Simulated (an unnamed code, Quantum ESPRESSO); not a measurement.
# 1T-GeS2, 1 layer: simulated STM images, part 2 of 4

Wanted: constant-height and constant-current maps of 1T-GeS2, 1 layer.

Quantum ESPRESSO 7.5; plane-wave DFT, PBE, GBRV ultrasoft pseudopotentials; geometry and cross-check by the unnamed code with PAW datasets.

So far. Step 2 (Geometry from the unnamed code): The relaxation lowers the energy by 1100 meV an atom.

## (3) Self-consistent run

Both faces are alike, so no dipole correction is needed.

Level of this step: plane-wave DFT, PBE, GBRV ultrasoft pseudopotentials (Quantum ESPRESSO 7.5).

scf.in

```
&control
  prefix = 'scf'
  outdir = './out'
  pseudo_dir = './pseudo'
  calculation = 'scf'
  tprnfor = .true.
/
&system
  ibrav = 0
  nat = 3
  ntyp = 2
  ecutwfc = 40
  ecutrho = 200
  occupations = 'smearing'
  smearing = 'gaussian'
  degauss = 0.01
/
&electrons
  conv_thr = 1e-07
  mixing_beta = 0.4
  electron_maxstep = 120
  mixing_mode = 'local-TF'
/
ATOMIC_SPECIES
  S   32.0600  s_pbe_v1.4.uspp.F.UPF
  Ge  72.6300  ge_pbe_v1.4.uspp.F.UPF
CELL_PARAMETERS angstrom
  3.45000000002522 0.00000000000000 0.00000000000000
  -1.72500000001261 2.98778764307816 0.00000000000000
  0.00000000000000 0.00000000000000 17.78885438200000
ATOMIC_POSITIONS crystal
  S   0.666666666667 0.333333333333 0.421589892002
  Ge  -0.000000000000 -0.000000000000 0.500000000000
  S   0.333333333333 0.666666666667 0.578410107998
K_POINTS automatic
  12 12 1 0 0 0
```

On the command line:

```bash
$ OMP_NUM_THREADS=1 mpirun -n 2 pw.x -nk 2 -in scf.in > scf.out
```

The program printed:

```text
Program PWSCF v.7.5 starts
[citation notice left out]

     Parallel version (MPI & OpenMP), running on       2 processor cores
     Number of MPI processes:                 2
     Threads/MPI process:                     1

     MPI processes distributed on     1 nodes
[...]
Current dimensions of program PWSCF are:
     Max number of different atomic species (ntypx) = 10
     Max number of k-points (npk) =  40000
     Max angular momentum in pseudopotentials (lmaxx) =  4
     Message from routine setup:
     using ibrav=0 with symmetry is DISCOURAGED, use correct ibrav instead

     K-points division:     npool     =       2
     Subspace diagonalization in iterative solution of the eigenvalue problem:
     a serial algorithm will be used

     G-vector sticks info
     --------------------
     sticks:   dense  smooth     PW     G-vecs:    dense   smooth      PW
     Sum         583     475    151                59113    42201    7053

     Using Slab Decomposition

     bravais-lattice index     =            0
     lattice parameter (alat)  =       6.5196  a.u.
     unit-cell volume          =    1237.4094 (a.u.)^3
     number of atoms/cell      =            3
     number of atomic types    =            2
     number of electrons       =        26.00
     number of Kohn-Sham states=           17
     kinetic-energy cutoff     =      40.0000  Ry
     charge density cutoff     =     200.0000  Ry
     scf convergence threshold =      1.0E-07
     mixing beta               =       0.4000
     number of iterations used =            8  local-TF  mixing
     Exchange-correlation=  SLA  PW   PBX  PBC
                           (   1   4   3   4   0   0   0)

     celldm(1)=   6.519555  celldm(2)=   0.000000  celldm(3)=   0.000000
     celldm(4)=   0.000000  celldm(5)=   0.000000  celldm(6)=   0.000000

     crystal axes: (cart. coord. in units of alat)
               a(1) = (   1.000000   0.000000   0.000000 )
               a(2) = (  -0.500000   0.866025   0.000000 )
               a(3) = (   0.000000   0.000000   5.156190 )

     reciprocal axes: (cart. coord. in units 2 pi/alat)
               b(1) = (  1.000000  0.577350 -0.000000 )
               b(2) = (  0.000000  1.154701  0.000000 )
               b(3) = (  0.000000 -0.000000  0.193942 )

     PseudoPot. # 1 for S  read from file:
     ./pseudo/s_pbe_v1.4.uspp.F.UPF
     Pseudo is Ultrasoft + core correction, Zval =  6.0
     Generated by new atomic code, or converted to UPF format
     Using radial grid of  907 points,  6 beta functions with:
                l(1) =   0
                l(2) =   0
                l(3) =   1
                l(4) =   1
                l(5) =   2
                l(6) =   2
     Q(r) pseudized with  8 coefficients,  rinner =    1.300   1.300   1.300
                                                       1.300   1.300

     PseudoPot. # 2 for Ge read from file:
     ./pseudo/ge_pbe_v1.4.uspp.F.UPF
     Pseudo is Ultrasoft + core correction, Zval = 14.0
     Generated by new atomic code, or converted to UPF format
     Using radial grid of  873 points,  6 beta functions with:
                l(1) =   0
                l(2) =   0
                l(3) =   1
                l(4) =   1
                l(5) =   2
                l(6) =   2
     Q(r) pseudized with  8 coefficients,  rinner =    1.400   1.400   1.400
                                                       1.400   1.400

     atomic species   valence    mass     pseudopotential
     S                 6.00    32.06000     S ( 1.00)
     Ge               14.00    72.63000     Ge( 1.00)

     12 Sym. Ops., with inversion, found

   Cartesian axes

     site n.     atom                  positions (alat units)
         1        S      tau(   1) = (   0.5000000   0.2886751   2.1737974  )
         2        Ge     tau(   2) = (   0.0000000   0.0000000   2.5780948  )
         3        S      tau(   3) = (  -0.0000000   0.5773503   2.9823922  )

     number of k points=    19  Gaussian smearing, width (Ry)=  0.0100
                       cart. coord. in units 2pi/alat
        k(    1) = (   0.0000000   0.0000000   0.0000000), wk =   0.0138889
        k(    2) = (   0.0000000   0.0962250   0.0000000), wk =   0.0833333
        k(    3) = (   0.0000000   0.1924501   0.0000000), wk =   0.0833333
        k(    4) = (   0.0000000   0.2886751   0.0000000), wk =   0.0833333
        k(    5) = (   0.0000000   0.3849002   0.0000000), wk =   0.0833333
        k(    6) = (   0.0000000   0.4811252   0.0000000), wk =   0.0833333
        k(    7) = (   0.0000000  -0.5773503   0.0000000), wk =   0.0416667
        k(    8) = (   0.0833333   0.1443376   0.0000000), wk =   0.0833333
        k(    9) = (   0.0833333   0.2405626   0.0000000), wk =   0.1666667
        k(   10) = (   0.0833333   0.3367877   0.0000000), wk =   0.1666667
[...]
k(   19) = (   0.3333333   0.5773503   0.0000000), wk =   0.0277778

     Dense  grid:    59113 G-vectors     FFT dimensions: (  30,  30, 160)

     Smooth grid:    42201 G-vectors     FFT dimensions: (  27,  27, 135)

     Initial potential from superposition of free atoms

     starting charge      25.9991, renormalised to      26.0000

     negative rho (up, down):  1.646E-04 0.000E+00
     Starting wfcs are   17 randomized atomic wfcs

     Self-consistent Calculation

     iteration #  1     ecut=    40.00 Ry     beta= 0.40
     Davidson diagonalization with overlap
     ethr =  1.00E-02,  avg # of iterations =  3.3

     Threshold (ethr) on eigenvalues was too large:
     Diagonalizing with lowered threshold

     Davidson diagonalization with overlap
     ethr =  3.46E-04,  avg # of iterations =  2.3

     negative rho (up, down):  4.804E-07 0.000E+00

     total energy              =    -261.89842631 Ry
     estimated scf accuracy    <       0.08653041 Ry

     iteration #  2     ecut=    40.00 Ry     beta= 0.40
[...]
total energy              =    -261.88429978 Ry
     estimated scf accuracy    <       0.03892145 Ry

     iteration #  3     ecut=    40.00 Ry     beta= 0.40
[...]
total energy              =    -261.89035417 Ry
     estimated scf accuracy    <       0.00126849 Ry

     iteration #  4     ecut=    40.00 Ry     beta= 0.40
[...]
total energy              =    -261.89036529 Ry
     estimated scf accuracy    <       0.00036211 Ry

     iteration #  5     ecut=    40.00 Ry     beta= 0.40
[...]
total energy              =    -261.89040175 Ry
     estimated scf accuracy    <       0.00007023 Ry

     iteration #  6     ecut=    40.00 Ry     beta= 0.40
[...]
total energy              =    -261.89040840 Ry
     estimated scf accuracy    <       0.00004791 Ry

     iteration #  7     ecut=    40.00 Ry     beta= 0.40
[...]
negative rho (up, down):  3.832E-08 0.000E+00

[...]
total energy              =    -261.89042152 Ry
     estimated scf accuracy    <       0.00001752 Ry

     iteration #  8     ecut=    40.00 Ry     beta= 0.40
[...]
negative rho (up, down):  1.537E-05 0.000E+00

[...]
total energy              =    -261.89042972 Ry
     estimated scf accuracy    <       0.00000475 Ry

     iteration #  9     ecut=    40.00 Ry     beta= 0.40
[...]
negative rho (up, down):  2.019E-05 0.000E+00

[...]
total energy              =    -261.89043232 Ry
     estimated scf accuracy    <       0.00000122 Ry

     iteration # 10     ecut=    40.00 Ry     beta= 0.40
[...]
negative rho (up, down):  4.017E-05 0.000E+00

[...]
total energy              =    -261.89043246 Ry
     estimated scf accuracy    <       0.00000017 Ry

     iteration # 11     ecut=    40.00 Ry     beta= 0.40
[...]
negative rho (up, down):  4.134E-05 0.000E+00

[...]
End of self-consistent calculation

          k = 0.0000 0.0000 0.0000 (  5359 PWs)   bands (ev):

   -26.6900 -26.6900 -26.6619 -26.6577 -26.6577 -16.9292 -14.5790  -7.9966
    -3.4487  -2.8602  -2.8602  -2.5103  -2.5103  -0.1082   1.6845   2.5606
     2.5606

          k = 0.0000 0.0962 0.0000 (  5349 PWs)   bands (ev):

   -26.6913 -26.6886 -26.6609 -26.6585 -26.6575 -16.8357 -14.5146  -8.0015
    -3.6971  -3.3982  -3.2107  -2.8417  -2.3579   0.2668   2.0748   2.5969
     2.7528

          k = 0.0000 0.1925 0.0000 (  5317 PWs)   bands (ev):

   -26.6952 -26.6851 -26.6614 -26.6572 -26.6567 -16.5589 -14.3339  -8.0904
    -5.0015  -3.7572  -3.6893  -3.2973  -2.3185   0.3181   2.3775   3.2208
     3.4344

          k = 0.0000 0.2887 0.0000 (  5291 PWs)   bands (ev):

   -26.7010 -26.6812 -26.6644 -26.6547 -26.6525 -16.1110 -14.0803  -8.4983
    -6.0497  -4.4869  -4.2754  -3.1684  -2.4228  -0.2647   2.7215   3.6964
     3.7937

          k = 0.0000 0.3849 0.0000 (  5284 PWs)   bands (ev):

   -26.7072 -26.6786 -26.6673 -26.6513 -26.6477 -15.5216 -13.8498  -9.2846
    -6.7410  -4.8755  -4.6848  -3.0765  -2.5703  -0.9228   2.7376   3.5851
     3.9680

          k = 0.0000 0.4811 0.0000 (  5250 PWs)   bands (ev):

   -26.7118 -26.6775 -26.6694 -26.6481 -26.6441 -14.8632 -13.8108 -10.0087
    -7.2591  -4.9438  -4.8489  -3.0802  -2.6853  -1.4010   2.5839   3.5162
     4.0559

[...]
the Fermi energy is    -1.9344 ev

!    total energy              =    -261.89043246 Ry
     estimated scf accuracy    <       0.00000007 Ry
     smearing contrib. (-TS)   =      -0.00000019 Ry
     internal energy E=F+TS    =    -261.89043227 Ry

     The total energy is F=E-TS. E is the sum of the following terms:
     one-electron contribution =    -937.93138097 Ry
     hartree contribution      =     479.38328826 Ry
     xc contribution           =     -75.21097938 Ry
     ewald contribution        =     271.86863982 Ry

     convergence has been achieved in  11 iterations

     negative rho (up, down):  4.134E-05 0.000E+00

     Forces acting on atoms (cartesian axes, Ry/au):

     atom    1 type  1   force =     0.00000000    0.00000000   -0.00017519
     atom    2 type  2   force =     0.00000000    0.00000000    0.00000000
     atom    3 type  1   force =     0.00000000    0.00000000    0.00017519

     Total force =     0.000248     Total SCF correction =     0.000677
     SCF correction compared to forces is large: reduce conv_thr to get better values

[...]
=------------------------------------------------------------------------------=
   JOB DONE.
=------------------------------------------------------------------------------=
```

Read from the output:

| Property | Result |
| --- | --- |
| free energy | -3563.2009 eV |
| Fermi energy | -1.934 eV |

## (4) Potential by pp.x

The electrostatic potential (plot_num = 11) is written and averaged over planes.

pot.in

```
&inputpp
  prefix = 'scf'
  outdir = './out'
  filplot = 'pot.dat'
  plot_num = 11
/
```

On the command line:

```bash
$ OMP_NUM_THREADS=1 mpirun -n 2 pp.x -in pot.in > pot.out
```

The program printed:

```text
[banner, memory and clock lines left out]
Program POST-PROC v.7.5 starts

          URL

     ./out/scf.save/

     IMPORTANT: XC functional enforced from input :
     Exchange-correlation= PBE
                           (   1   4   3   4   0   0   0)
     Any further DFT definition will be discarded
     Please, verify this is what you really want

     negative rho (up, down):  4.134E-05 0.000E+00

     Calling punch_plot, plot_num =  11
     Writing data to file  pot.dat
     Message from routine chdens:
     namelist plot not found or invalid, exiting
```

This step gave:

* slope of the potential above: 2.24e-5 eV/Å
* upper vacuum line continued to the top atoms, over the Fermi level: 6.101 eV
* slope of the potential below: -2.10e-5 eV/Å
* lower vacuum line continued to the bottom atoms, over the Fermi level: 6.101 eV
* vacuum level at the upper face over a Fermi level inside the gap: 6.101 eV
* vacuum level at the lower face over a Fermi level inside the gap: 6.101 eV

Electrostatic potential energy of an electron; zero at the Fermi level, which the smearing puts inside the gap. Table of potential energy, planar mean by z:

| z (Å) | potential energy, planar mean (eV) |
| --- | --- |
| 0 | 6.10 |
| 2 | 6.10 |
| 4 | 6.10 |
| 6 | 5.69 |
| 8 | -6.37 |
| 10 | -9.07 |
| 12 | 5.89 |
| 14 | 6.10 |
| 16 | 6.10 |

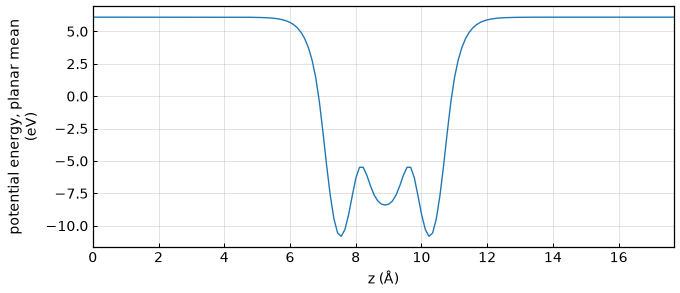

Potential energy, planar mean against z.

The vacuum is flat to 0.1 meV/Å, so its level is well defined. Inside the slab the curve depends on the local part of the pseudopotentials; only the vacuum level has a meaning of its own.

## (5) Non-self-consistent run on a denser mesh

An energy window needs more k-points and empty bands than the ground state, and tightly converged tails in the vacuum.

nscf.in, as its differences from the input of step 3:

```diff
@@ -1,7 +1,6 @@
 &control
-  prefix = 'scf'
+  prefix = 'nscf'
   outdir = './out'
   pseudo_dir = './pseudo'
-  calculation = 'scf'
-  tprnfor = .true.
+  calculation = 'nscf'
 /
@@ -16,5 +15,6 @@
   degauss = 0.01
+  nbnd = 20
 /
 &electrons
-  conv_thr = 1e-07
+  conv_thr = 1e-09
   mixing_beta = 0.4
@@ -22,2 +22,3 @@
   mixing_mode = 'local-TF'
+  diago_full_acc = .true.
 /
@@ -35,2 +36,2 @@
 K_POINTS automatic
-  12 12 1 0 0 0
+  24 24 1 0 0 0
```

On the command line:

```bash
$ cp -r out/scf.save out/nscf.save
$ cp out/scf.xml out/nscf.xml
$ OMP_NUM_THREADS=1 mpirun -n 2 pw.x -nk 1 -in nscf.in > nscf.out
```

The program printed:

```text
[banner, memory and clock lines left out]
Program PWSCF v.7.5 starts
[citation notice left out]

[...]
Message from routine setup:
[...]
bravais-lattice index     =            0
     lattice parameter (alat)  =       6.5196  a.u.
     unit-cell volume          =    1237.4094 (a.u.)^3
     number of atoms/cell      =            3
     number of atomic types    =            2
     number of electrons       =        26.00
     number of Kohn-Sham states=           20
     kinetic-energy cutoff     =      40.0000  Ry
     charge density cutoff     =     200.0000  Ry
     Exchange-correlation=  SLA  PW   PBX  PBC
                           (   1   4   3   4   0   0   0)

[...]
PseudoPot. # 1 for S  read from file:
     ./pseudo/s_pbe_v1.4.uspp.F.UPF
     Pseudo is Ultrasoft + core correction, Zval =  6.0
     Generated by new atomic code, or converted to UPF format
     Using radial grid of  907 points,  6 beta functions with:
                l(1) =   0
                l(2) =   0
                l(3) =   1
                l(4) =   1
                l(5) =   2
                l(6) =   2
     Q(r) pseudized with  8 coefficients,  rinner =    1.300   1.300   1.300
                                                       1.300   1.300

     PseudoPot. # 2 for Ge read from file:
     ./pseudo/ge_pbe_v1.4.uspp.F.UPF
     Pseudo is Ultrasoft + core correction, Zval = 14.0
     Generated by new atomic code, or converted to UPF format
     Using radial grid of  873 points,  6 beta functions with:
                l(1) =   0
                l(2) =   0
                l(3) =   1
                l(4) =   1
                l(5) =   2
                l(6) =   2
     Q(r) pseudized with  8 coefficients,  rinner =    1.400   1.400   1.400
                                                       1.400   1.400

     atomic species   valence    mass     pseudopotential
     S                 6.00    32.06000     S ( 1.00)
     Ge               14.00    72.63000     Ge( 1.00)

     12 Sym. Ops., with inversion, found

[...]
number of k points=    61  Gaussian smearing, width (Ry)=  0.0100
[...]
Dense  grid:    59113 G-vectors     FFT dimensions: (  30,  30, 160)

     Smooth grid:    42201 G-vectors     FFT dimensions: (  27,  27, 135)

     The potential is recalculated from file :
     ./out/nscf.save/charge-density

     negative rho (up, down):  4.134E-05 0.000E+00
     Starting wfcs are   17 randomized atomic wfcs +    3 random wfcs

     Band Structure Calculation
     Davidson diagonalization with overlap

     ethr =  3.85E-12,  avg # of iterations = 60.1

     End of band structure calculation

          k = 0.0000 0.0000 0.0000 (  5359 PWs)   bands (ev):

   -26.6932 -26.6932 -26.6650 -26.6609 -26.6609 -16.9305 -14.5793  -7.9968
    -3.4486  -2.8611  -2.8611  -2.5108  -2.5108  -0.1096   1.6830   2.5591
     2.5591   3.6094   3.8635   4.6318

          k = 0.0000 0.0481 0.0000 (  5339 PWs)   bands (ev):

   -26.6935 -26.6929 -26.6648 -26.6611 -26.6608 -16.9071 -14.5631  -7.9970
    -3.4418  -3.1202  -2.9779  -2.5780  -2.4451   0.0172   1.8169   2.5339
     2.6090   3.6606   3.8832   4.6727

[...]
the Fermi energy is    -1.9293 ev
     (compare with:    -1.9344 eV, computed in scf)

[...]
```

Read from the output:

* Fermi energy: -1.929 eV

[end of part 2 of 4]

[Logs are printed without paths, hosts, clocks, repeated set-up lines and the standing remarks that a program may print on its own settings, such as how far it seeks lower states.]

[Hosts, paths, dates, database ids (printed as entryN), source tags and the programs' standing remarks are cut or masked in the printed files.]

[Maps of the electrostatic potential energy from the unnamed code leave out the sawtooth potential of an applied field or a dipole correction, so their vacuum need not be flat; planar profiles and work functions include it.]
